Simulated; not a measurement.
# Tc(0001) / 3 layers Re(0001) / Tc(0001): conductance against the span of the transmission's k-mesh

Aim: how far does the span of the transmission's k-mesh move the conductance of Tc(0001) / 3 layers Re(0001) / Tc(0001), and what does each rung cost?

Program: an electronic-structure code. Level of theory: plane-wave DFT, PBE, PAW files; ballistic transport by layer matching (Landauer), zero bias. Results are calculated unless marked as measured.

## 1. Starting point

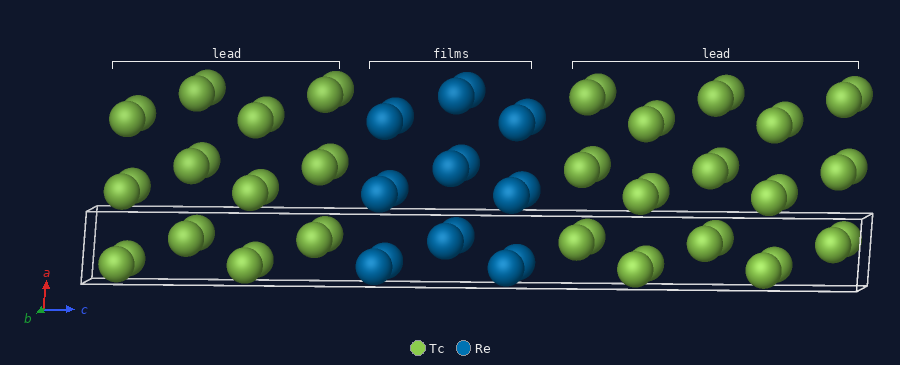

The starting structure, seen from the side, with the c axis across the page (technetium green, rhenium blue). 3×2×1 cells are drawn.

The cell holds 12 atoms: 9 Tc and 3 Re. Cell: a = 2.740 Å, b = 2.740 Å, c = 26.580 Å, α = 90.0°, β = 90.0°, γ = 120.0°. It derives from Tc and Re. Regions: lead, 9 atoms (9 Tc); films, 3 atoms (3 Re). The structure is stacked along c, and the current runs across the ab planes.

## 2. Rung 1

This rung of a ladder sets the span of the transmission's k-mesh to 10 Å, coarser than advised. Energies from -0.27 to 0.27 eV in steps of 0.036 eV cover the slope of the Fermi function at 300 K, so the program can form a conductance.

input.yaml reads:

```yaml
crystal:
  lattice:
    - [2.74, 0.0, 0.0]
    - [-1.37, 2.3729096064, 0.0]
    - [0.0, 0.0, 26.5802151788]
  atoms:
    - { symbol: Tc, position: [0.3333333333, 0.6666666667, 0.0413653536] }
    - { symbol: Tc, position: [0.6666666667, 0.3333333333, 0.1240960608] }
    - { symbol: Tc, position: [0.3333333333, 0.6666666667, 0.2068267681] }
    - { symbol: Tc, position: [0.6666666667, 0.3333333333, 0.2895574753] }
    - { symbol: Re, position: [0.3333333333, 0.6666666667, 0.3734934347] }
    - { symbol: Re, position: [0.6666666667, 0.3333333333, 0.4586346464] }
    - { symbol: Re, position: [0.3333333333, 0.6666666667, 0.543775858] }
    - { symbol: Tc, position: [0.6666666667, 0.3333333333, 0.6277118175] }
    - { symbol: Tc, position: [0.3333333333, 0.6666666667, 0.7104425247] }
    - { symbol: Tc, position: [0.6666666667, 0.3333333333, 0.7931732319] }
    - { symbol: Tc, position: [0.3333333333, 0.6666666667, 0.8759039392] }
    - { symbol: Tc, position: [0.6666666667, 0.3333333333, 0.9586346464] }
kpoints:
  mp_grid: { grid: [13, 13, 1] }
hamiltonian:
  xc: pbe
scf:
  occupations: { method: fermi_dirac, width: 0.1 }
output:
  transmission: { leads: [[0, 2]], kmesh: [6, 6], e_range: [-0.27, 0.27], de: 0.036 }
```

On the command line:

```bash
> dft run input.yaml --threads 4 --pin off --max-ram 8192MiB --backend cpu --events-out ev --progress --plain --runs-dir out
```

Numbers of over 12 decimals in the logs are rounded to 6 here.

Log:

```text
Engine: dft, aarch64-unknown-linux-gnu
Pseudopotentials: kind: paw
Pseudopotential: Tc, paw, valence charge 15, recommended cutoff 500 eV (normal), Tc.paw
Pseudopotential: Re, paw, valence charge 15, recommended cutoff 420 eV (normal), Re.paw
Functional definition: PBE
  parameter kappa = 0.804
  parameter beta = 0.066725
  exchange = pbe_x(kappa = kappa, mu = beta*pi^2/3)
  correlation = pbe_c(beta = beta)
Crystal: 12 atoms, lattice volume = 172.819 Å³
Basis set: ecut = 500 eV, 4261 PW (Γ)
Bands: 108, of which v1, the nominal top of the filled ones, is band 90 counted from 1 (89 counted from 0)
Symmetry: 12 space group operations
Space group: P-6m2 (ITA 187), of the structure as read, at distance tolerance 5.6e-5 Å
k-points: 21 of 169 (time reversal used)
Non-local potential: Tc, projectors of the file, l = 0: 3, l = 1: 3, l = 2: 2, l = 3: 2
Non-local potential: Re, projectors of the file, l = 0: 3, l = 1: 2, l = 2: 2, l = 3: 1
PAW form: soft (Blöchl's): semilocal exchange-correlation on the pseudo side does not see the compensation charge
PAW one-centre angular grid: Tc, 590 points (default); XC on 64 Gauss nodes
PAW one-centre angular grid: Re, 590 points (default); XC on 64 Gauss nodes
Initial density: superposition of atomic densities (chi_scale 0.1, normalization cell)
Initial wavefunctions: pseudopotential atomic-orbital guess
Functional: x = pbe(κ = 0.804, μ = 0.219515), c = pbe(β = 0.066725)
SCF iter   1: F=—  HF=-81191.989501 eV  |F-HF|=—  |Δ(HF+E_count)|=         —  Δρ=8.34e-2  dr2=5.42e2  ethr=3.10e-3  ⟨swp⟩=4.9  Hψ=6723  notcnv=0
preconditioner: auto → Kerker (q_TF=auto, 2.747 Å⁻¹)  [metal: Δε(μ)=0.002 eV  Ē_g=4.905 eV  σ=0.100 eV  W_gap=0.00  n_scr=64 (ndim 8)  ℏωp=25.9 eV  f_vac=0.000  D(μ)=11.51/eV (n_scr^D=142)]
SCF iter   2: F=—  HF=-81188.245717 eV  |F-HF|=—  |Δ(HF+E_count)|=    3.74e0  Δρ=4.51e-2  dr2=1.68e2  ethr=3.10e-3  ⟨swp⟩=3.0  Hψ=4453  notcnv=0  defer=14
SCF iter   3: F=—  HF=-81186.760820 eV  |F-HF|=—  |Δ(HF+E_count)|=    1.48e0  Δρ=5.72e-3  dr2=2.71e-1  ethr=3.10e-3  ⟨swp⟩=3.0  Hψ=5137  notcnv=0  defer=15
SCF iter   4: F=—  HF=-81186.753002 eV  |F-HF|=—  |Δ(HF+E_count)|=   7.82e-3  Δρ=1.04e-3  dr2=3.60e-2  ethr=1.50e-4  ⟨swp⟩=1.4  Hψ=2586  notcnv=0  defer=15
SCF iter   5: F=—  HF=-81186.752699 eV  |F-HF|=—  |Δ(HF+E_count)|=   3.03e-4  Δρ=2.84e-4  dr2=1.77e-3  ethr=2.00e-5  ⟨swp⟩=1.0  Hψ=2252  notcnv=0  defer=15
SCF iter   6: F=—  HF=-81186.752657 eV  |F-HF|=—  |Δ(HF+E_count)|=   4.14e-5  Δρ=7.09e-5  dr2=3.54e-5  ethr=9.81e-7  ⟨swp⟩=1.0  Hψ=2252  notcnv=0  defer=15
SCF iter   7: F=—  HF=-81186.752490 eV  |F-HF|=—  |Δ(HF+E_count)|=   1.68e-4  Δρ=1.90e-5  dr2=3.08e-6  ethr=1.97e-8  ⟨swp⟩=1.3  Hψ=2316  notcnv=0  defer=15
SCF iter   8: F=-81186.752490 eV  HF=-81186.752490 eV  |F-HF|=2.57e-8  |Δ(HF+E_count)|=   7.95e-8  Δρ=3.26e-6  dr2=3.52e-8  ethr=5.56e-11  ⟨swp⟩=4.4  Hψ=5983  notcnv=0
SCF 1 converged in 8 iterations: F = -81186.752490 eV  dr2 = 3.52e-8
  greatest PAW one-centre occupation: 1.000 electrons in one spin orbital (limit 2), on the Re atom at site 6 (counted from 0), in its partial waves of l = 0
transmission: 34 of 336 steps passed
transmission: 68 of 336 steps passed
[...]
transmission: 336 of 336 steps passed
SCF converged after 8 iterations
Free energy (F): -81186.752490 eV
Harris-Foulkes:  -81186.752490 eV  (|F-HF|=2.57e-8)
Internal energy: -81186.330096 eV  (E = F + TS)
E sigma→0 (E₀):  -81186.541293 eV
Entropy (-TS):   -0.422394 eV (-35.199 meV/atom)
Fermi energy:    22.788918 eV
--- Per-component energies (eV) ---
  E_band       = -645.541478
  E_kinetic    = 7240.059856
  E_local      = -12972.405637  (includes V_loc(G=0)·N_el)
  E_nonlocal   = 2720.236725
  E_hartree    = 3725.027983
  E_xc         = -3369.646634
  E_vxc        = -3569.932779  (∫ρ·V_xc dr)
  E_paw        = -55481.490171  (= ΣΔE_a)
  E_vpaw       = -1513.557994  (= ΣTr[D̂ρ^β])
  E_aug_tail   = -0.000367  (compensation charges beyond the density's cutoff)
  E_ewald      = -23048.111850
  E_smearing   = -0.422394  (= −TS)
  E_closure    = -0.000000  (closes the sum)
  Σ components = -81186.752490   (vs F -81186.752490, Δ=0.00e0)
--- Band table (eV; the first three rows and the last of 21) ---
  k-point 0: bands = [... 86 lower, 21.7547, 21.8041, 21.8041, 21.8084, 21.8084, 21.9802, 21.9802, 22.7536, ... 14 higher]
  k-point 1: bands = [... 86 lower, 21.6346, 21.8520, 21.8779, 21.9281, 21.9747, 21.9865, 22.1695, 22.4297, ... 14 higher]
  k-point 2: bands = [... 86 lower, 21.8016, 22.0343, 22.0926, 22.0959, 22.1365, 22.1765, 22.2161, 22.2502, ... 14 higher]
  k-point 20: bands = [... 86 lower, 22.5776, 22.6173, 22.6720, 22.7179, 22.7313, 23.5785, 23.5819, 24.8038, ... 14 higher]
--- Transmission ---
  basis      : 61 plane waves across, 48 finite elements along
  points     : 7, standing for a mesh of 6 x 6
  filling    : by the input's occupations and mesh, since the crystals that have channels conduct as metals do. If one of these is a semiconductor, that mesh has misplaced its level
  energies   : 16 from -0.270000 to 0.270000 eV about the Fermi level, 0.036000 eV apart; the leads are filled to 0.000000 eV, and channels, transmission and decay are at 0.018000 eV
  crystal 0  : Tc2, at the sites [0, 2], period 4.3980 Å, over 19.79 Å; its Hamiltonian steps by up to 5.0 meV
    offset         : up to 0.0000 Å between an atom of the period and one for which it stands
    filled         : 11.9 meV under the level at which it is neutral
    channels       : 1.722222e0 a spin
    conductance    : 2.0548e15 S/m² at 300 K; may be off by some 0.0 % by where its bands' edges are placed, 57.5 % from the k-mesh, 0.2 % from the distance to neutral
  junction   : crystal 0 to crystal 0, -0.00 to 22.18 Å
    transmission   : 1.254164e0 a spin
    conductance    : 1.4606e15 S/m² at 300 K (1.3010e15 on every other point, 1.4539e15 on every other energy)
    error estimate : 0.5 % from the energy spacing and 0.4 % from band edges of the leads and from resonances (wavevectors taken as independent; lower de), 34.9 % from the k-mesh, 2.9 % from the steps of its leads' Hamiltonians or their offsets (lay more layers), 0.2 % from the distance to neutral
    resistance     : 1.9832e-4 Ω µm² beyond half of each lead's own
```

Run time: 27 s. Hardware: 4 threads of Arm Neoverse V1, shared host; peak memory 0.97 GiB.

In the SCF lines HF is the Harris–Foulkes energy and dr2 the Hartree energy of the density residual, in eV; the loop may stop once dr2 is under the threshold and the program's other checks hold. Hψ counts applications of the Hamiltonian.

The run finished; it serves as a test, and its numbers are not taken as the result.

## 3. Rung 2

This rung of a ladder sets the span of the transmission's k-mesh to 20 Å, coarser than advised.

Changes to input.yaml since step 2:

```diff
@@ -25,2 +25,6 @@
 output:
-  transmission: { leads: [[0, 2]], kmesh: [6, 6], e_range: [-0.27, 0.27], de: 0.036 }
+  transmission:
+    leads: [[0, 2]]
+    kmesh: [10, 10]
+    e_range: [-0.27, 0.27]
+    de: 0.036
```

Log:

```text
[...]
Crystal: 12 atoms, lattice volume = 172.819 Å³
Basis set: ecut = 500 eV, 4261 PW (Γ)
Bands: 108, of which v1, the nominal top of the filled ones, is band 90 counted from 1 (89 counted from 0)
Symmetry: 12 space group operations
[...]
k-points: 21 of 169 (time reversal used)
[...]
SCF iter   1: F=—  HF=-81191.989501 eV  |F-HF|=—  |Δ(HF+E_count)|=         —  Δρ=8.34e-2  dr2=5.42e2  ethr=3.10e-3  ⟨swp⟩=4.9  Hψ=6723  notcnv=0
[...]
SCF iter   8: F=-81186.752490 eV  HF=-81186.752490 eV  |F-HF|=2.57e-8  |Δ(HF+E_count)|=   7.95e-8  Δρ=3.26e-6  dr2=3.52e-8  ethr=5.56e-11  ⟨swp⟩=4.4  Hψ=5983  notcnv=0
SCF 1 converged in 8 iterations: F = -81186.752490 eV  dr2 = 3.52e-8
[...]
transmission: 68 of 672 steps passed
transmission: 135 of 672 steps passed
[...]
transmission: 672 of 672 steps passed
SCF converged after 8 iterations
Free energy (F): -81186.752490 eV
[...]
Internal energy: -81186.330096 eV  (E = F + TS)
E sigma→0 (E₀):  -81186.541293 eV
Entropy (-TS):   -0.422394 eV (-35.199 meV/atom)
Fermi energy:    22.788918 eV
[...]
--- Band table (eV; the first three rows and the last of 21) ---
  k-point 0: bands = [... 86 lower, 21.7547, 21.8041, 21.8041, 21.8084, 21.8084, 21.9802, 21.9802, 22.7536, ... 14 higher]
  k-point 1: bands = [... 86 lower, 21.6346, 21.8520, 21.8779, 21.9281, 21.9747, 21.9865, 22.1695, 22.4297, ... 14 higher]
  k-point 2: bands = [... 86 lower, 21.8016, 22.0343, 22.0926, 22.0959, 22.1365, 22.1765, 22.2161, 22.2502, ... 14 higher]
  k-point 20: bands = [... 86 lower, 22.5776, 22.6173, 22.6720, 22.7179, 22.7313, 23.5785, 23.5819, 24.8038, ... 14 higher]
--- Transmission ---
  basis      : 61 plane waves across, 48 finite elements along
  points     : 14, standing for a mesh of 10 x 10
[...]
filled         : 8.1 meV over the level at which it is neutral
    channels       : 1.380000e0 a spin
[...]
slowest decay  : 0.0622 /Å at (0.1000, 0.1000)
  junction   : crystal 0 to crystal 0, -0.00 to 22.18 Å
    transmission   : 1.246733e0 a spin
[...]
resistance     : 6.9269e-5 Ω µm² beyond half of each lead's own
```

It took 32 s on 4 threads; peak memory 0.97 GiB; 1.8 min of CPU time.

The run finished; it serves as a test, and its numbers are not taken as the result.

## 4. Rung 3

This rung of a ladder sets the span of the transmission's k-mesh to 35 Å.

Changes to input.yaml since step 3:

```diff
@@ -27,3 +27,3 @@
     leads: [[0, 2]]
-    kmesh: [10, 10]
+    kmesh: [16, 16]
     e_range: [-0.27, 0.27]
```

Log:

```text
[...]
Crystal: 12 atoms, lattice volume = 172.819 Å³
Basis set: ecut = 500 eV, 4261 PW (Γ)
Bands: 108, of which v1, the nominal top of the filled ones, is band 90 counted from 1 (89 counted from 0)
Symmetry: 12 space group operations
[...]
k-points: 21 of 169 (time reversal used)
[...]
SCF iter   1: F=—  HF=-81191.989501 eV  |F-HF|=—  |Δ(HF+E_count)|=         —  Δρ=8.34e-2  dr2=5.42e2  ethr=3.10e-3  ⟨swp⟩=4.9  Hψ=6723  notcnv=0
[...]
SCF iter   8: F=-81186.752490 eV  HF=-81186.752490 eV  |F-HF|=2.57e-8  |Δ(HF+E_count)|=   7.95e-8  Δρ=3.26e-6  dr2=3.52e-8  ethr=5.56e-11  ⟨swp⟩=4.4  Hψ=5983  notcnv=0
SCF 1 converged in 8 iterations: F = -81186.752490 eV  dr2 = 3.52e-8
[...]
transmission: 144 of 1440 steps passed
transmission: 288 of 1440 steps passed
[...]
transmission: 1440 of 1440 steps passed
SCF converged after 8 iterations
Free energy (F): -81186.752490 eV
[...]
Internal energy: -81186.330096 eV  (E = F + TS)
E sigma→0 (E₀):  -81186.541293 eV
Entropy (-TS):   -0.422394 eV (-35.199 meV/atom)
Fermi energy:    22.788918 eV
[...]
--- Band table (eV; the first three rows and the last of 21) ---
  k-point 0: bands = [... 86 lower, 21.7547, 21.8041, 21.8041, 21.8084, 21.8084, 21.9802, 21.9802, 22.7536, ... 14 higher]
  k-point 1: bands = [... 86 lower, 21.6346, 21.8520, 21.8779, 21.9281, 21.9747, 21.9865, 22.1695, 22.4297, ... 14 higher]
  k-point 2: bands = [... 86 lower, 21.8016, 22.0343, 22.0926, 22.0959, 22.1365, 22.1765, 22.2161, 22.2502, ... 14 higher]
  k-point 20: bands = [... 86 lower, 22.5776, 22.6173, 22.6720, 22.7179, 22.7313, 23.5785, 23.5819, 24.8038, ... 14 higher]
--- Transmission ---
  basis      : 61 plane waves across, 48 finite elements along
  points     : 30, standing for a mesh of 16 x 16
[...]
filled         : 13.4 meV under the level at which it is neutral
    channels       : 1.476562e0 a spin
[...]
slowest decay  : 0.0182 /Å at (0.1250, 0.1250)
  junction   : crystal 0 to crystal 0, -0.00 to 22.18 Å
    transmission   : 1.219902e0 a spin
[...]
resistance     : 1.0718e-4 Ω µm² beyond half of each lead's own
```

Run time: 50 s. Hardware: 4 threads; peak memory 0.97 GiB.

Numbers from this step:

* free energy: -81186.7525 eV
* energy at zero smearing: -81186.5413 eV
* Fermi energy: 22.79 eV
* cell area: 6.502 Å²
* step of the lead's potential: 5 meV
* ballistic conductance of the lead: 1.74e15 S/m²
* estimated errors of the lead's conductance: 0, 11.2, 0.8 % (band edges, k-mesh, distance from neutral)
* lead conductance per cell: 1.462 G₀
* conductance of the junction: 1.47e15 S/m²
* junction conductance per cell: 1.232 G₀
* estimated errors of the junction's conductance: 0.2, 1.1, 12.2, 5.8, 0.2 % (energy step, band edges, k-mesh, leads' steps, distance from neutral)
* area resistance that the stack adds (contact term taken off, spin by spin): 0.1072 fΩ m²

Per spin. The transmission, zone mean by energy, zero at the Fermi level:

```tsv
energy (eV)	transmission, zone mean
-0.270	1.34
-0.234	1.31
-0.198	1.33
-0.162	1.34
-0.126	1.30
-0.090	1.26
-0.054	1.25
-0.018	1.21
0.018	1.22
0.054	1.27
0.090	1.24
0.126	1.27
0.162	1.27
0.198	1.28
0.234	1.26
0.270	1.25
```

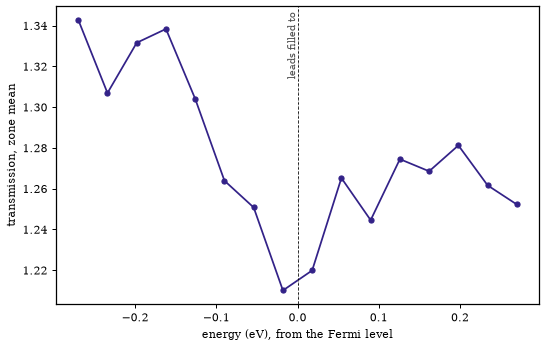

Transmission, zone mean, plotted against energy.

The lead's potential steps by 5 meV from period to period, small in itself. The program estimates the junction's conductance to 12 % from the k-mesh, 0.2 % from the leads' distance from neutral and 5.8 % from their steps.

## 5. Rung 4

This rung of a ladder sets the span of the transmission's k-mesh to 60 Å.

Changes to input.yaml since step 4:

```diff
@@ -27,3 +27,3 @@
     leads: [[0, 2]]
-    kmesh: [16, 16]
+    kmesh: [26, 26]
     e_range: [-0.27, 0.27]
```

Log:

```text
[...]
Crystal: 12 atoms, lattice volume = 172.819 Å³
Basis set: ecut = 500 eV, 4261 PW (Γ)
Bands: 108, of which v1, the nominal top of the filled ones, is band 90 counted from 1 (89 counted from 0)
Symmetry: 12 space group operations
[...]
k-points: 21 of 169 (time reversal used)
[...]
--- Transmission ---
  basis      : 61 plane waves across, 48 finite elements along
  points     : 70, standing for a mesh of 26 x 26
[...]
filled         : 3.9 meV under the level at which it is neutral
    channels       : 1.544379e0 a spin
[...]
slowest decay  : 0.0667 /Å at (0.1154, 0.0769)
  junction   : crystal 0 to crystal 0, -0.00 to 22.18 Å
    transmission   : 1.288979e0 a spin
[...]
resistance     : 1.0013e-4 Ω µm² beyond half of each lead's own
[key lines of the parts left out:]
SCF converged after 8 iterations
Free energy (F): -81186.752490 eV
Fermi energy:    22.788918 eV
```

Elapsed: 92 s, on 4 threads; peak memory 0.96 GiB.

Numbers from this step:

* ballistic conductance of the lead: 1.79e15 S/m²
* estimated errors of the lead's conductance: 0, 6, 0.2 % (band edges, k-mesh, distance from neutral)
* lead conductance per cell: 1.504 G₀
* conductance of the junction: 1.52e15 S/m²
* junction conductance per cell: 1.276 G₀
* estimated errors of the junction's conductance: 0.1, 0.9, 4.2, 1.2, 0 % (energy step, band edges, k-mesh, leads' steps, distance from neutral)
* area resistance that the stack adds (contact term taken off, spin by spin): 0.1001 fΩ m²

Per spin. Transmission, zone mean against energy, zero at the Fermi level:

```tsv
energy (eV)	transmission, zone mean
-0.270	1.26
-0.234	1.26
-0.198	1.27
-0.162	1.27
-0.126	1.26
-0.090	1.27
-0.054	1.26
-0.018	1.28
0.018	1.29
0.054	1.27
0.090	1.24
0.126	1.25
0.162	1.25
0.198	1.24
0.234	1.24
0.270	1.25
```

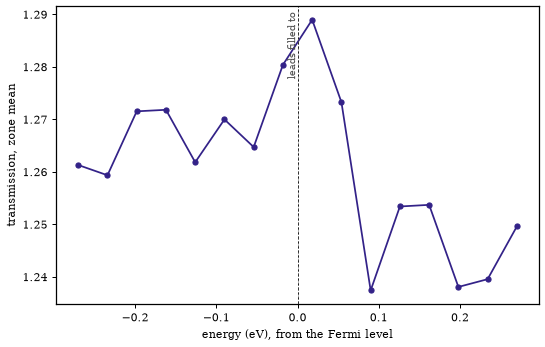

Transmission, zone mean, plotted against energy.

The conductance of the junction is 1.5e15 S/m², 3.5 % over the 1.5e15 S/m² of the last finished run, within the error estimates, leads' steps apart, of 12 and 4.2 %.

## 6. Rung 5

This rung of a ladder sets the span of the transmission's k-mesh to 100 Å.

Changes to input.yaml since step 5:

```diff
@@ -27,3 +27,3 @@
     leads: [[0, 2]]
-    kmesh: [26, 26]
+    kmesh: [44, 44]
     e_range: [-0.27, 0.27]
```

Log:

```text
[...]
Crystal: 12 atoms, lattice volume = 172.819 Å³
Basis set: ecut = 500 eV, 4261 PW (Γ)
Bands: 108, of which v1, the nominal top of the filled ones, is band 90 counted from 1 (89 counted from 0)
Symmetry: 12 space group operations
[...]
k-points: 21 of 169 (time reversal used)
[...]
--- Transmission ---
  basis      : 61 plane waves across, 48 finite elements along
  points     : 184, standing for a mesh of 44 x 44
[...]
filled         : 7.8 meV under the level at which it is neutral
    channels       : 1.438017e0 a spin
[...]
slowest decay  : 0.0194 /Å at (0.1364, 0.1136)
  junction   : crystal 0 to crystal 0, -0.00 to 22.18 Å
    transmission   : 1.252707e0 a spin
[...]
resistance     : 9.5748e-5 Ω µm² beyond half of each lead's own
[key lines of the parts left out:]
SCF converged after 8 iterations
Free energy (F): -81186.752490 eV
Fermi energy:    22.788918 eV
```

Elapsed: 3.6 min, on 4 threads; peak memory 0.97 GiB; 11 min of CPU time.

This step gave:

* ballistic conductance of the lead: 1.75e15 S/m²
* estimated errors of the lead's conductance: 0, 2.6, 0 % (band edges, k-mesh, distance from neutral)
* lead conductance per cell: 1.468 G₀
* conductance of the junction: 1.50e15 S/m²
* junction conductance per cell: 1.258 G₀
* estimated errors of the junction's conductance: 0.1, 1, 1.6, 1.4, 0 % (energy step, band edges, k-mesh, leads' steps, distance from neutral)
* area resistance that the stack adds (contact term taken off, spin by spin): 0.09575 fΩ m²

The conductance of the junction is 1.5e15 S/m², 1.4 % under the 1.5e15 S/m² of the last finished run, within the error estimates, leads' steps apart, of 4.2 and 1.6 %.

(Continued in part 2 of 2.)

[Logs are printed without paths, hosts, clocks, repeated set-up lines and the standing remarks that a program may print on its own settings, such as how far it seeks lower states.]

[Hosts, paths, dates, database ids (printed as entryN), source tags and the programs' standing remarks are cut or masked in the printed files.]
